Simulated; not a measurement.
# In2Se2 sheet: levels of theory

Aim: for In2Se2 sheet, compare levels of theory; the runs are relaxing the atoms and single point.

Computed with an electronic-structure code (DFT PBE+D3(BJ), scalar-relativistic, plane waves, PAW, and further levels as typed in the inputs, unless a step's input says otherwise).

## 1. The structure to begin with

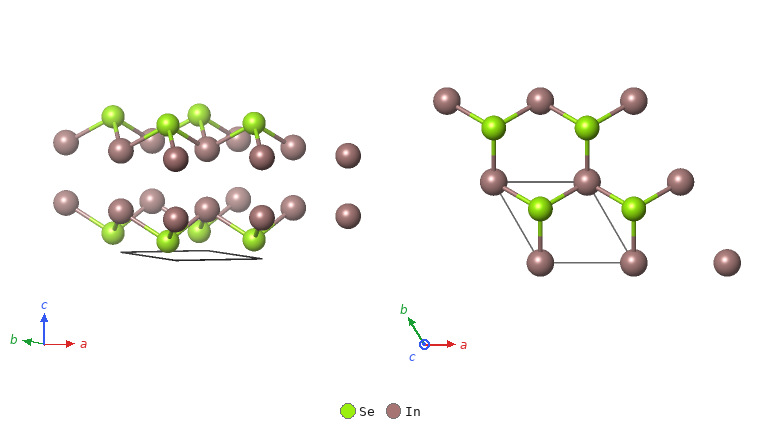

The starting structure, seen from the side (left, normal up) and from above (right) (selenium green, indium brown). 2×2×1 cells are drawn. Atoms on the faces are drawn again on the opposite ones.

Structure file:

```cif
data_structure
_symmetry_space_group_name_H-M 'P-6m2'
_symmetry_Int_Tables_number 187
_cell_length_a 4.0000
_cell_length_b 4.0000
_cell_length_c 23.3800
_cell_angle_alpha 90.000
_cell_angle_beta 90.000
_cell_angle_gamma 120.000
_cell_volume 323.96
loop_
_atom_site_label
_atom_site_type_symbol
_atom_site_symmetry_multiplicity
_atom_site_Wyckoff_symbol
_atom_site_fract_x
_atom_site_fract_y
_atom_site_fract_z
_atom_site_occupancy
Se1 Se 2 g 0.00000 0.00000 0.38494 1
In1 In 2 i 0.66667 0.33333 0.44033 1
```

## 2. Relaxing the atoms: In2Se2 sheet, no spin

input.yaml

```yaml
crystal:
  lattice:
    - [4.0, 0.0, 0.0]
    - [-2.0, 3.4641016151, 0.0]
    - [0.0, 0.0, 23.38]
  atoms:
    - { symbol: Se, position: [0.3333333333, 0.6666666667, 0.3849443969] }
    - { symbol: In, position: [0.0, 0.0, 0.4403336185] }
    - { symbol: In, position: [0.0, 0.0, 0.5596663815] }
    - { symbol: Se, position: [0.3333333333, 0.6666666667, 0.6150556031] }
  periodic: [true, true, false]
scf:
  occupations: { method: gaussian, width: 0.02 }
  n_extra_bands: 6
output:
  forces: true
  stress: false
  write_density: true
  write_potential: true
  elf: true
  volumetric_format: npy
kpoints:
  mp_grid: { grid: [10, 10, 1] }
hamiltonian:
  xc: pbe
  dispersion: d3bj
relax:
  f_tol: 0.004
  max_steps: 100
```

On the command line:

```
> dft run input.yaml --threads 4 --pin off --max-ram 12288MiB --backend cpu --events-out ev --progress --plain --runs-dir out
```

The program printed (excerpt; [...] marks lines left out):

```text
Warning: crystal.periodic: the lattice vector that does not repeat stood 0.000° off the slab's normal, 23.380 Å along it as the deck builds it. The run solves the slab on a vector along the normal, 34.560 Å long, with every atom where it was (on the deck's vector they left 18.00 Å outside [...]
Warning: RAYON_NUM_THREADS=4 ignored (pool sized by the plan → 4); use --threads N
[...]
scf.n_extra_bands = 6 over 29 filled bands (N_el = 58.0): the run solves 35 bands
[...]
Pseudopotentials: kind: paw
Pseudopotential: Se, paw, valence charge 16, recommended cutoff 420 eV (normal), Se.paw
Pseudopotential: In, paw, valence charge 13, recommended cutoff 420 eV (normal), In.paw
Functional definition: PBE
[...]
Crystal: 4 atoms, lattice volume = 478.877 Å³
Basis set: ecut = 420 eV, 9463 PW (Γ), exchange–correlation on 54×54×480 points (8 copies of the dense FFT grid, shifted against one another)
Bands: 35, of which v1, the nominal top of the filled ones, is band 29 counted from 1 (28 counted from 0)
Symmetry: 12 space group operations
Space group: P-6m2 (ITA 187), of the structure as read, at distance tolerance 7.8e-5 Å
k-points: 14 of 100 (time reversal used)
[...]
SCF iter   1: F=—  HF=-22136.809250 eV  |F-HF|=—  |Δ(HF+E_count)|=         —  Δρ=1.11e-3  dr2=1.42e-2  ethr=1.77e-3  ⟨swp⟩=13.9  Hψ=2997  notcnv=0
[...]
relax step   1: F+E_penalty+E_count = -22136.80796985 eV  Δ(F+E_penalty+E_count) = +0.000e0 eV  max|allowed force component| = 1.023e-1 eV/Å  Δτ_max = 0.0000 Å  (6 SCF iters, dr2 threshold 4.00e-7 eV, accepted)
[...]
relax step   3: F+E_penalty+E_count = -22136.80953305 eV  Δ(F+E_penalty+E_count) = -1.563e-3 eV  max|allowed force component| = 3.523e-3 eV/Å  Δτ_max = 0.0157 Å  (6 SCF iters, dr2 threshold 1.00e-7 eV, accepted)
[...]
relax step   4: F+E_penalty+E_count = -22136.80953308 eV  Δ(F+E_penalty+E_count) = -3.284e-8 eV  max|allowed force component| = 3.520e-3 eV/Å  Δτ_max = 0.0000 Å  (3 SCF iters, accepted)
NSCF: frozen V_eff on 14 k-points
[...]
SCF converged after 3 iterations
Free energy (F): -22136.809533 eV
[...]
E sigma→0 (E₀):  -22136.809533 eV
Fermi energy:    -5.157296 eV
[...]
--- Forces (eV/Å), atoms counted from 1 ---
  atom   1  Se     0.00000000     0.00000000    -0.00155256
  atom   2  In    -0.00000000    -0.00000000    -0.00351965
  atom   3  In     0.00000000    -0.00000000     0.00351965
  atom   4  Se     0.00000000     0.00000000     0.00155256
[...]
--- Band table (eV; the first three rows and the last of 14) ---
[...]
  ° read free of the cell's end (the report's vacuum.weakly_bound_levels)
--- Relaxed structure (4 steps of the walk, 3 accepted, 0 SCFs on fresh bases) ---
  F+E_penalty+E_count = -22136.80953308 eV   max|allowed force component| = 3.520e-3 eV/Å
  cell:  # Å, volume = 478.8774 Å³
    - [3.9999999999782023, 0.0, 0.0]
    - [-1.9999999999891012, 3.4641016151188775, 0.0]
    - [0.0, 0.0, 34.560000001912]
  atoms:
    - { symbol: Se, position: [0.33333333333333337, 0.6666666666666667, 0.25996131871724676] }
    - { symbol: In, position: [-3.0814879110195774e-33, -3.700743415524895e-17, 0.29786220158382476] }
    - { symbol: In, position: [-3.0814879110195774e-33, -3.700743415524895e-17, 0.37864242800837794] }
    - { symbol: Se, position: [0.33333333333333337, 0.6666666666666667, 0.41654331087495583] }
```

Wall time 33 s (4 threads of Arm Neoverse N1, shared host); peak memory 0.86 GiB.

Relaxation path:

| step | energy from step 1 (eV/cell) | largest force component (eV/Å) |
| --- | --- | --- |
| 1 | 0.0000 | 0.1023 |
| 2 | 0.0016 | 0.1436 |
| 3 | -0.0016 | 0.0035 |
| 4 | -0.0016 | 0.0035 |

Step 1 is the start. Step 2 was tried and not accepted.

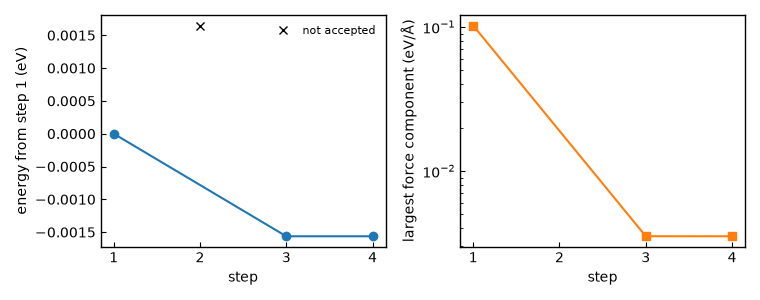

Energy and largest force along the relaxation.

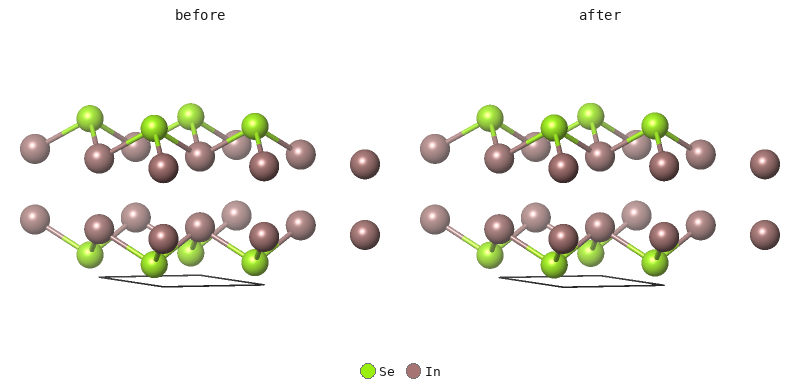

The structure before (left) and after (right) the relaxation, drawn at the same scale. The change is too small to see at this scale.

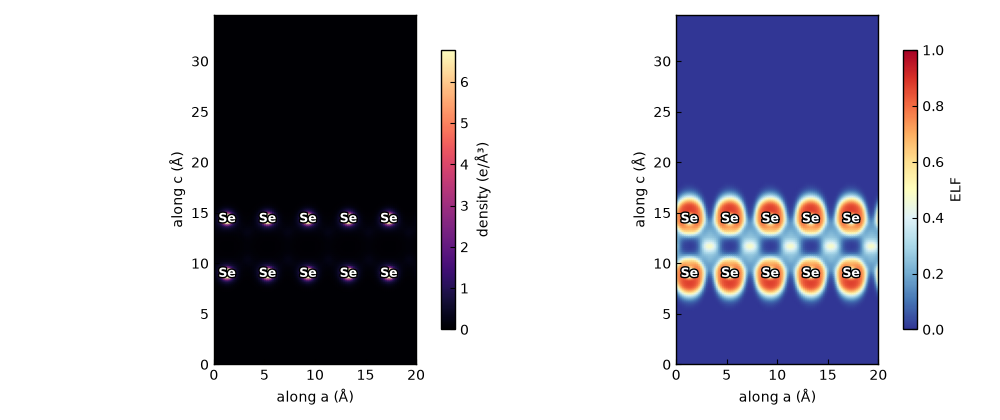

Density (left) and ELF (right) in a lattice plane of the grid's cell (edges 4.00 and 34.56 Å, at 0.667 of the third edge), which holds Se. Only atoms in the plane are labelled; the density scale stops at 6.77 e/Å³. Both are smooth fields of the valence electrons: close to the nuclei they are not physical.

Maxima of ELF outside the ion cores: 0.87 beside Se, off the lines to its neighbours, 1.0 Å from Se; 0.57 between the atoms, 1.5 Å from In.

## 3. Single point: LDA

It takes the final geometry of step 2.

input.yaml

```yaml
crystal:
  lattice:
    - [4.0, 0.0, 0.0]
    - [-2.0, 3.4641016151, 0.0]
    - [0.0, 0.0, 34.5600000019]
  atoms:
    - { symbol: Se, position: [0.3333333333, 0.6666666667, 0.2599613187] }
    - { symbol: In, position: [0.0, 0.0, 0.2978622016] }
    - { symbol: In, position: [0.0, 0.0, 0.378642428] }
    - { symbol: Se, position: [0.3333333333, 0.6666666667, 0.4165433109] }
  periodic: [true, true, false]
scf:
  occupations: { method: gaussian, width: 0.01 }
  n_extra_bands: 6
output:
  eigenvalues: true
  eigenstates: { kpoints: [[0.0, 0.0, 0.0]], top_band: c3, e_range: [-3, 4] }
kpoints:
  mp_grid: { grid: [10, 10, 1] }
hamiltonian:
  xc: lda
```

On the command line:

```
> dft run input.yaml --threads 4 --pin off --max-ram 12288MiB --backend cpu --events-out ev --progress --plain --runs-dir out
```

The program printed (excerpt; [...] marks lines left out):

```text
Warning: RAYON_NUM_THREADS=4 ignored (pool sized by the plan → 4); use --threads N
scf.n_extra_bands = 6 over 29 filled bands (N_el = 58.0): the run solves 35 bands
[...]
Pseudopotentials: kind: paw
Pseudopotential: Se, paw, valence charge 16, recommended cutoff 420 eV (normal), Se.paw
Pseudopotential: In, paw, valence charge 13, recommended cutoff 420 eV (normal), In.paw
Functional definition: SPW92
[...]
Crystal: 4 atoms, lattice volume = 478.877 Å³
Basis set: ecut = 420 eV, 9463 PW (Γ)
Bands: 35, of which v1, the nominal top of the filled ones, is band 29 counted from 1 (28 counted from 0)
Symmetry: 12 space group operations
Space group: P-6m2 (ITA 187), of the structure as read, at distance tolerance 7.8e-5 Å
k-points: 14 of 100 (time reversal used)
[...]
SCF iter   1: F=—  HF=-21682.584103 eV  |F-HF|=—  |Δ(HF+E_count)|=         —  Δρ=3.51e-3  dr2=8.29e-2  ethr=1.77e-3  ⟨swp⟩=14.3  Hψ=3060  notcnv=0
[...]
SCF iter   7: F=-21682.565650 eV  HF=-21682.565650 eV  |F-HF|=2.42e-9  |Δ(HF+E_count)|=   1.86e-7  Δρ=2.80e-6  dr2=2.84e-8  ethr=1.72e-10  ⟨swp⟩=12.6  Hψ=1876  notcnv=0
[...]
NSCF: frozen V_eff on 1 k-points
SCF converged after 7 iterations
Free energy (F): -21682.565650 eV
[...]
E sigma→0 (E₀):  -21682.565650 eV
Fermi energy:    -5.459410 eV
[...]
--- Band table (eV; the first three rows and the last of 14) ---
[...]
  ° read free of the cell's end (the report's vacuum.weakly_bound_levels)
```

Run time: 11 s. Hardware: 4 threads of Arm Neoverse N1, shared host; peak memory 0.75 GiB.

## 4. Single point: PBE

It takes the final geometry of step 2.

Changes to input.yaml since step 3:

```diff
@@ -20,2 +20,2 @@
 hamiltonian:
-  xc: lda
+  xc: pbe
```

On the command line:

```
> dft run input.yaml --threads 4 --pin off --max-ram 12288MiB --backend cpu --events-out ev --progress --plain --runs-dir out
```

The program printed (excerpt; [...] marks lines left out):

```text
Warning: RAYON_NUM_THREADS=4 ignored (pool sized by the plan → 4); use --threads N
scf.n_extra_bands = 6 over 29 filled bands (N_el = 58.0): the run solves 35 bands
[...]
Pseudopotentials: kind: paw
Pseudopotential: Se, paw, valence charge 16, recommended cutoff 420 eV (normal), Se.paw
Pseudopotential: In, paw, valence charge 13, recommended cutoff 420 eV (normal), In.paw
Functional definition: PBE
[...]
Crystal: 4 atoms, lattice volume = 478.877 Å³
Basis set: ecut = 420 eV, 9463 PW (Γ)
Bands: 35, of which v1, the nominal top of the filled ones, is band 29 counted from 1 (28 counted from 0)
Symmetry: 12 space group operations
Space group: P-6m2 (ITA 187), of the structure as read, at distance tolerance 7.8e-5 Å
k-points: 14 of 100 (time reversal used)
[...]
SCF iter   1: F=—  HF=-22135.913711 eV  |F-HF|=—  |Δ(HF+E_count)|=         —  Δρ=1.10e-3  dr2=1.36e-2  ethr=1.77e-3  ⟨swp⟩=14.3  Hψ=3017  notcnv=0
[...]
SCF iter   7: F=-22135.912565 eV  HF=-22135.912565 eV  |F-HF|=1.75e-8  |Δ(HF+E_count)|=   4.15e-7  Δρ=1.28e-6  dr2=8.83e-9  ethr=1.72e-10  ⟨swp⟩=12.9  Hψ=1807  notcnv=0
[...]
NSCF: frozen V_eff on 1 k-points
SCF converged after 7 iterations
Free energy (F): -22135.912565 eV
[...]
E sigma→0 (E₀):  -22135.912565 eV
Fermi energy:    -5.157290 eV
[...]
--- Band table (eV; the first three rows and the last of 14) ---
[...]
  ° read free of the cell's end (the report's vacuum.weakly_bound_levels)
```

Run time: 11 s. Hardware: 4 threads of Arm Neoverse N1, shared host; peak memory 0.78 GiB.

[end of part 1 of 2]
